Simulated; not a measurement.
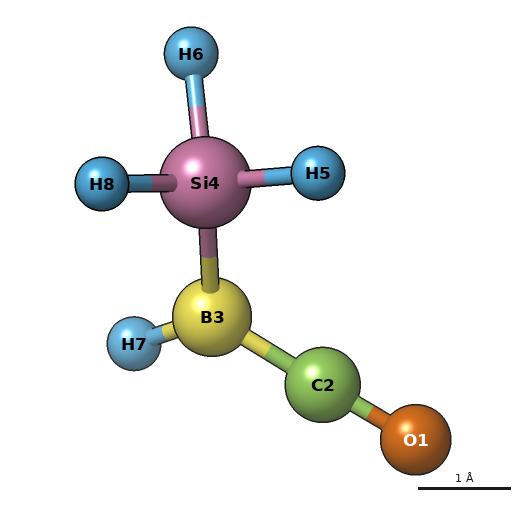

Orthographic view with a scale bar. The species has charge −1 and is a spin singlet. The geometry was computed by an optimisation with PBE0-D4/def2-TZVPD. No frequency run is at hand to confirm it as a minimum.

Give an XYZ file in the frame of the picture: x to the right, y up, z towards the viewer, origin at the mean of the atomic positions.

```xyz
8
CH4BOSi
O    1.94  -1.96  -0.58
C    0.93  -1.36  -0.66
B   -0.28  -0.62  -0.74
Si  -0.35   0.84   0.55
H    0.88   0.95   1.41
H   -0.51   2.25   0.00
H   -1.13  -0.92  -1.54
H   -1.48   0.83   1.56
```

The PBE0-D4/def2-TZVPD run behind this (8 atoms in its input) took 22 s (wall time) on 2 threads of Arm Neoverse V2. The host was shared, so the time is rough. The program was a development build.
